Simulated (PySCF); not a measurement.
C6H7NO2

```yaml
atoms:
  - { symbol: N, position_ang: [2.2520, -0.6776, -0.5069] }
  - { symbol: C, position_ang: [1.6909, 0.4037, 0.0912] }
  - { symbol: O, position_ang: [2.3370, 1.3456, 0.4972] }
  - { symbol: C, position_ang: [0.2276, 0.3460, 0.2029] }
  - { symbol: C, position_ang: [-0.7166, 1.2711, 0.9263] }
  - { symbol: C, position_ang: [-0.8957, 1.0131, -0.5269] }
  - { symbol: C, position_ang: [-0.8085, -0.4883, -0.5312] }
  - { symbol: C, position_ang: [-1.7491, -1.3760, 0.1837] }
  - { symbol: O, position_ang: [-1.9642, -2.5106, -0.1522] }
  - { symbol: H, position_ang: [3.2556, -0.7208, -0.5615] }
  - { symbol: H, position_ang: [1.7224, -1.5015, -0.7282] }
  - { symbol: H, position_ang: [-1.4050, 0.8662, 1.6535] }
  - { symbol: H, position_ang: [-0.3132, 2.2369, 1.2031] }
  - { symbol: H, position_ang: [-0.9141, 1.6821, -1.3611] }
  - { symbol: H, position_ang: [-0.4740, -0.9383, -1.4655] }
  - { symbol: H, position_ang: [-2.2528, -0.9425, 1.0641] }
```

Geometry: GFN2-xTB.

These are results of PBE0/def2-SVPD, SCF density, gas phase (PySCF), not measurements.

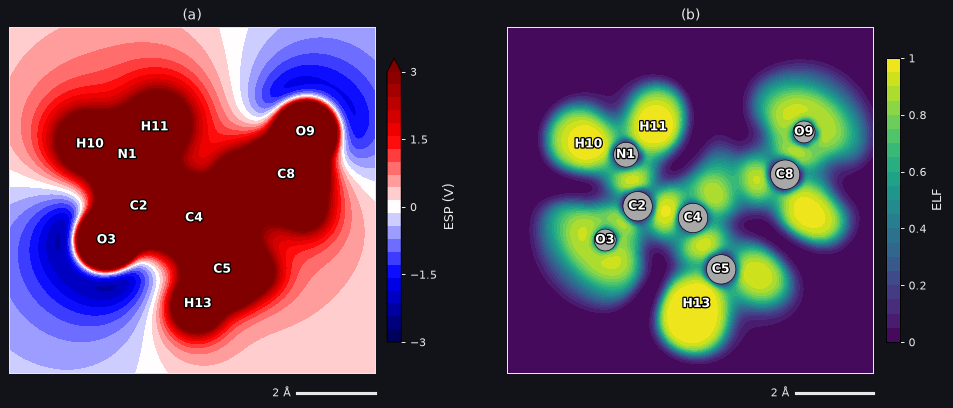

Figure 1. (a) electrostatic potential; (b) electron localisation function on the plane of atoms C2, N1 and H11. Grey discs cover the atomic cores in the ELF map.

Question: What does the map show?

Answer: The section cuts through N, C, O and H sites. C–O (1.20 Å): the ELF peaks at about 0.90 between the atoms; a multiple bond. C–N (1.36 Å): the ELF peaks at about 0.90 between the atoms: localised, covalent bonding. C–C (1.47 Å): the ELF peaks at about 0.95 between the atoms (a shared electron pair). N–H (1.00 Å): the ELF climbs to about 1 towards the hydrogen, as it does in any bond to H; a covalent bond by its length. C–C (1.51 Å): the ELF peaks at about 0.85 between the atoms; a shared electron pair. The ELF also peaks beside O3 and O9, away from the bonds: lone-pair regions. In this plane, outside the dense part of the molecule, the potential is most negative (−2.2 V) near O3.

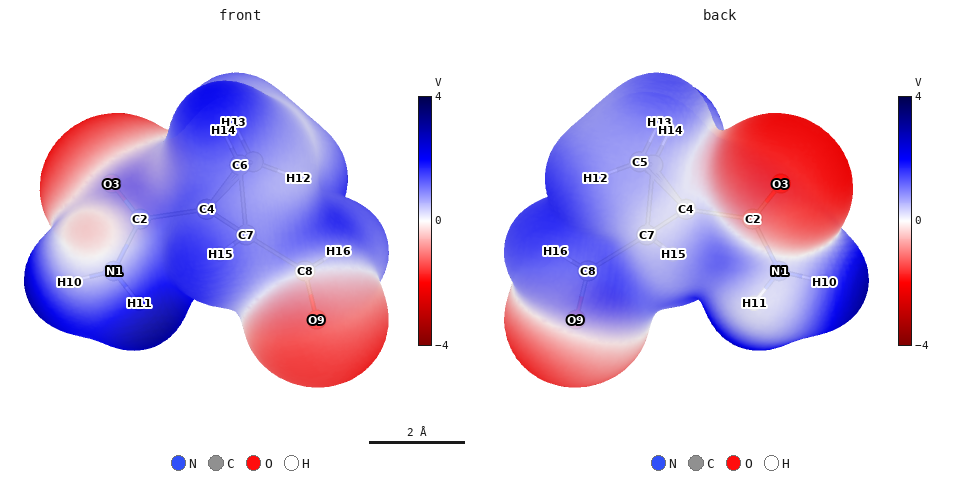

Figure 2. The electrostatic potential painted on the density surface at 0.004 e/bohr³, seen from the front and from behind; red is negative and blue positive.

Question: Which sites attract a positive test charge, and which a negative one?

Answer: A positive charge is drawn to the negative regions and a negative charge to the positive ones. The most negative region (about −2.0 V, or −46 kcal/mol for a unit charge) lies over O3, the most positive (about +3.0 V, or +69 kcal/mol for a unit charge) over H11. O3 is a likely acceptor of a hydrogen bond.

Question: What dipole moment does the calculation give?

Answer: Its dipole moment is 1.15 D.

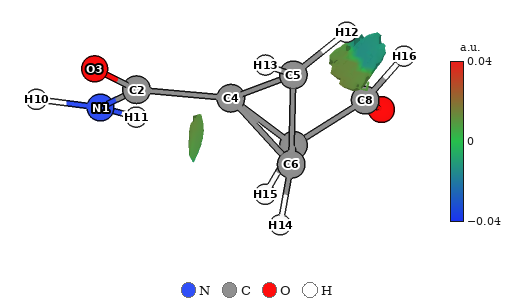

Figure 3. Non-covalent interaction (NCI) plot: the surface where the reduced density gradient is 0.5, for densities under 0.05 a.u., coloured by sign(λ₂)ρ; seen from one side.

Question: Identify the weak interactions.

Answer: Between H16 and C8 on one side and H12 and C5 on the other: a weak contact, attractive (blue-green) on one side and crowded (olive to red) on the other; near H11, H15 and N1: mostly steric crowding (olive to red).

The TDDFT PBE0/def2-SVPD run behind this (16 atoms in its input) took 52 s on one thread of Arm Neoverse V1, with a peak memory of 0.99 GiB. The host was shared, so the time is rough.
